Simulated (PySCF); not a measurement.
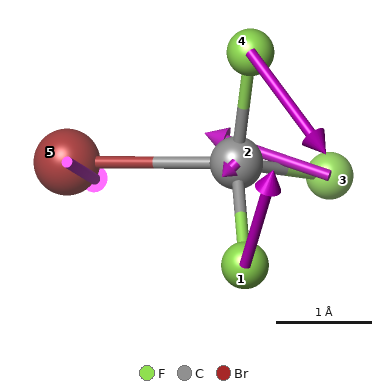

This is a relaxation of CBrF3. The starting structure is drawn; purple arrows show the displacements, 20 times their true length. The two geometries are superimposed by the best rigid fit.

A ball-and-stick model, seen at a tilt.

The start comes from MMFF94s. Its atoms were then displaced at random by about 0.03 Å.

Computed with PBE0-D3(BJ)/def2-SVP geometry optimisation, gas phase in PySCF 2.14.0, density-fitted response routines. 

**Describe the change and its energy.**

Over 6 geometry steps the energy falls by 0.132 eV. The largest moves after the best rigid fit, 0.072 Å, are those of F3 and F4. By element the largest moves are F 0.072 Å, Br 0.055 Å, C 0.011 Å. Some distances before and after: C2–F3 1.352 → 1.318 Å, C2–F4 1.340 → 1.318 Å. Bond angles that change, for instance: F1–C2–F4 113.9° → 108.9°, F3–C2–Br5 113.9° → 110.0°, F4–C2–Br5 106.5° → 110.1°. The run took 19 s on 1 thread of Arm Neoverse V1, with other jobs on the host.
